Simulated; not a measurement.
This input was run:

```
crystal:
  lattice:
    - [3.850944, 0.12642, 0.027759]
    - [0.12642, 3.698111, -0.002595]
    - [0.027759, -0.002595, 3.731713]
  atoms:
    - { symbol: Mn, position: [0.984212, 0.978032, 0.950295], spin: 4.5 }
    - { symbol: Cu, position: [0.040972, 0.453552, 0.539243], spin: 1.0 }
    - { symbol: Cu, position: [0.508615, 0.002995, 0.468104], spin: 1.0 }
    - { symbol: Cu, position: [0.520447, 0.52381, 0.006503], spin: 1.0 }
    - { symbol: "N", position: [0.51105, 0.464501, 0.490734] }
kpoints:
  mp_grid: { grid: [5, 5, 5], shift: [0.0, 0.0, 0.5] }
magnetization:
  spin_polarized: true
scf:
  occupations: { method: gaussian, width: 0.0142 }
  lower_state_search: "off"
  max_iter: 200
hamiltonian:
  pseudopotentials: { kind: paw }
  xc: r2scan
basis:
  ecutwfc: 500
  fft_grid_basis: typed
output:
  forces: true
  stress: true
  eigenvalues: true
  bader: true
  populations: true
  elf: true
  write_potential: true
  volumetric_format: npy
  dos:
    e_range: [-12, 8]
    de: 0.05
    projected: { site_lists: { Cu: [Cu], Mn: [Mn], "N": ["N"] } }
checkpoint:
  read: saved_state
```

What does the calculation give for the electronic structure?

It is a metal. The density of states at the Fermi level is about 3.1 per eV and cell (mean within 0.25 eV), or 0.63 per atom. By projected weight, the states within 0.3 eV of the Fermi level are Mn 3d (35 %), Cu 3d (25 %) and Mn 4s (15 %). At the Fermi level spin up gives about 1.2 and spin down about 2 states per eV, a polarisation (up − down)/(up + down) of about −0.3. The two spin channels differ: the cell has a net moment of 4.2 μB, with spin up in the majority.

The structure was built from a prototype or by substitution, so it need not be a known phase. The atoms aren't at rest in this cell (largest force 3.8 eV/Å), so the relaxed material can differ. The cell is at 26 GPa in this functional.

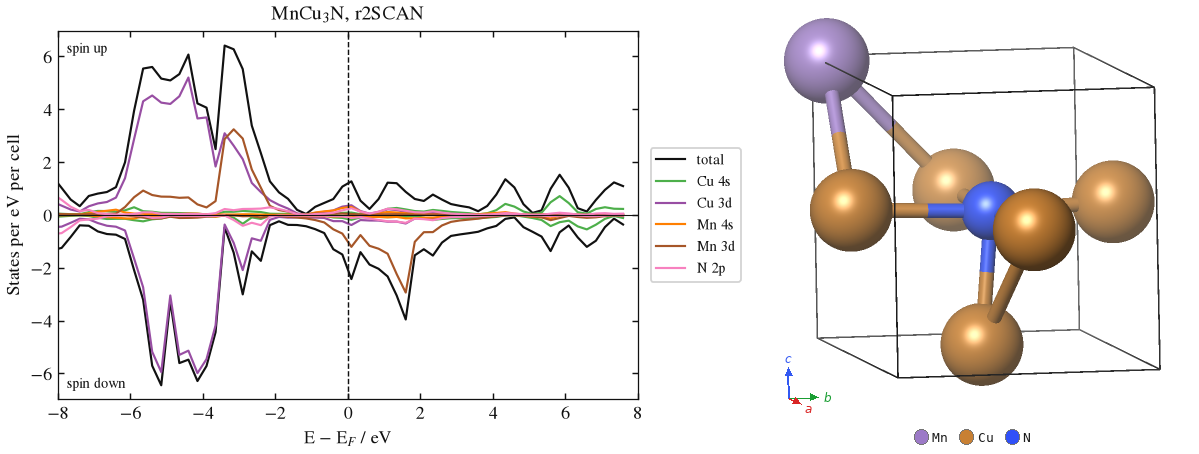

Density of states, beside the structure. Energies are counted from the Fermi level. The partial curves are projected on Löwdin-orthogonalised atomic shells; they sum to less than the total at higher energies, where shells without a projector contribute. Spin-down states are drawn negative.

Run time: the calculation behind this (5 atoms in its input) needed 2 min of wall time on one thread (processor not recorded). The program was a development build.
